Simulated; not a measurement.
# CH7BSSi: atomisation energy in Python

Wanted for CH7BSSi: an atomisation energy.

Computed with the Python package of the program. Level of theory: r2SCAN+D4/def2-SVP.

## (1) The structure

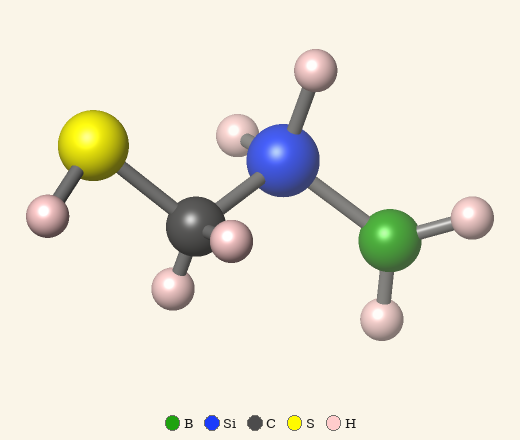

The structure that the script starts from, seen from a chosen angle (boron green, silicon blue, carbon dark grey, sulfur yellow, hydrogen pink).

Input file ch7bssi.xyz:

```xyz
11

B    -1.01070    1.81210   -0.02750
Si   -0.21830    0.32510    0.80220
C     0.42620   -0.81090   -0.52610
S     1.32160   -2.23280    0.27360
H    -1.96470    1.68910   -0.79510
H    -0.66030    2.96250    0.17870
H     0.91200    0.79130    1.66720
H    -1.16800   -0.37470    1.60870
H    -0.36840   -1.14000   -1.11930
H     1.20850   -0.26570   -1.10140
H     1.58740   -2.81310   -0.94040
```

## (2) The code

ch7bssi_tae.py

```python
'''Atomisation energy of CH7BSSi at the given geometry.'''

from collections import Counter
import logging
import sys

import dft as az

logging.basicConfig(stream=sys.stdout, format='[%(levelname)s] %(message)s')
log = logging.getLogger('run')
log.setLevel(logging.INFO)


def total_energy(molecule, charge=0, unpaired=0):
    calc = (
        molecule.calculation()
        .basis(gaussian='def2-SVP')
        .functional('r2SCAN', dispersion='d4')
    )
    if charge:
        calc = calc.charge(charge)
    if unpaired:
        calc = calc.spin('collinear', total=unpaired)
    report = calc.run(threads=1, backend='cpu').report
    if report['published_state_doubts']:
        print('  doubts:', report['published_state_doubts'])
    return report['free_energy_ev']

system = az.Crystal.molecule_from_extxyz('ch7bssi.xyz')

# Hund ground states
unpaired = {'B': 1, 'Si': 2, 'C': 2, 'S': 2, 'H': 1}
counts = Counter(site.symbol for site in system.cartesian_sites)
atom_energy = {s: total_energy(az.Crystal.molecule().atom(s, (0, 0, 0)), 0, unpaired[s]) for s in counts}
whole = total_energy(system, 0, 0)
for s, e in atom_energy.items():
    log.info(f'{s:2s} x{counts[s]}  {e:14.5f} eV')
log.info(f'CH7BSSi: {whole:.5f} eV')
split = sum(counts[s] * e for s, e in atom_energy.items()) - whole
log.info(f'atomisation energy (no zero-point term): {23.060548 * split:.1f} kcal/mol, {split / sum(counts.values()):.3f} eV an atom')
```

## (3) The calls as engine input

The package turns the script's settings into the engine's input (first run):

```yaml
crystal:
  periodic: [false, false, false]
  atoms:
    - { symbol: B, position_ang: [0.0, 0.0, 0.0] }
basis:
  gaussian:
    orbitals: def2-SVP
hamiltonian:
  xc: r2scan
  dispersion: d4
magnetization:
  spin_polarized: true
  initial_magnetization: 1.0
```

## (4) The run

Started as:

```bash
python ch7bssi_tae.py
```

Output:

```text
[INFO] B  x1      -669.59003 eV
[INFO] Si x1     -7870.75192 eV
[INFO] C  x1     -1028.24726 eV
[INFO] S  x1    -10828.75057 eV
[INFO] H  x7       -13.58417 eV
[INFO] CH7BSSi: -20528.80136 eV
[INFO] atomisation energy (no zero-point term): 838.8 kcal/mol, 3.307 eV an atom
```

Wall time 11 s (1 thread of Arm Neoverse V1, shared host); peak memory 0.21 GiB.

## (5) What changed from run to run

The engine's inputs for some of the other runs:

Run 2, against run 1:

```diff
@@ -4 +4 @@
-    - { symbol: B, position_ang: [0.0, 0.0, 0.0] }
+    - { symbol: Si, position_ang: [0.0, 0.0, 0.0] }
@@ -13 +13 @@
-  initial_magnetization: 1.0
+  initial_magnetization: 2.0
```

Run 3, against run 1:

```diff
@@ -4 +4 @@
-    - { symbol: B, position_ang: [0.0, 0.0, 0.0] }
+    - { symbol: C, position_ang: [0.0, 0.0, 0.0] }
@@ -13 +13 @@
-  initial_magnetization: 1.0
+  initial_magnetization: 2.0
```

Run 5, against run 1:

```diff
@@ -4 +4 @@
-    - { symbol: B, position_ang: [0.0, 0.0, 0.0] }
+    - { symbol: H, position_ang: [0.0, 0.0, 0.0] }
```

Lines on the test bed's own set-up are left out of the output.

## (6) Run by run

One row for each of the 6 runs:

| run | system | unpaired or total moment | energy (eV) | <S²> | SCF cycles | CPU time (s) |
| --- | --- | --- | --- | --- | --- | --- |
| 1 | B | 1 | -669.5900 | 0.75 | 33 | 0.71 |
| 2 | Si | 2 | -7870.7519 | 2.01 | 65 | 2.1 |
| 3 | C | 2 | -1028.2473 | 2.00 | 27 | 0.67 |
| 4 | S | 2 | -10828.7506 | 2.00 | 45 | 1.4 |
| 5 | H | 1 | -13.5842 | 0.75 | 5 | 0.28 |
| 6 | CH7BSSi | not set | -20528.8014 | 0.00 | 17 | 5.3 |

Totals carry meaning only in balanced differences at one level of theory.

## (7) What came out

| quantity | value |
| --- | --- |
| atomisation energy, no zero point | 838.8 kcal/mol |
| runs compared | 6 |

**Reading.** Zero-point motion and spin-orbit terms of the atoms are left out, and both would lower it. 838.8 kcal/mol from the electronic energies, without the zero-point term. The geometry is a force-field or estimated start, not a minimum of this method, and the basis set is short of its limit. All parts are taken at fixed geometry, without zero-point energy.
